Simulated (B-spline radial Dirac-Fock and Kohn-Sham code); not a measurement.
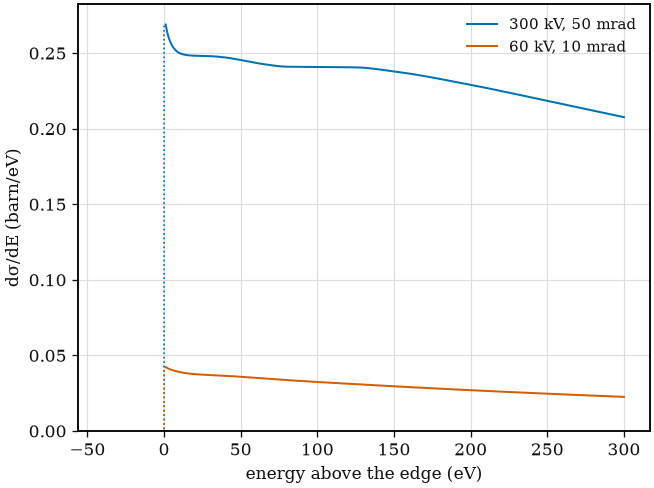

Figure. Energy-differential cross section of an inner-shell edge in electron energy loss, for the beam voltage and collection angle in the key. Species: atomic Es, N1 (4s) edge at 1856.5 eV (a computed orbital energy). The calculation used the first Born approximation on oscillator strengths in a Dirac–Hartree–Slater potential with a Latter tail, continuum alone (no white lines or fine structure) (a B-spline radial atomic code).

The spectrum shows a saw-tooth edge that is largest at threshold: 0.27 b/eV just above threshold, 0.27 b/eV at most and 0.21 b/eV 300 eV higher, for 300 kV, 50 mrad. Integrated over the first 100 eV that is 24.6 b. For 60 kV, 10 mrad the peak is 0.042 b/eV.
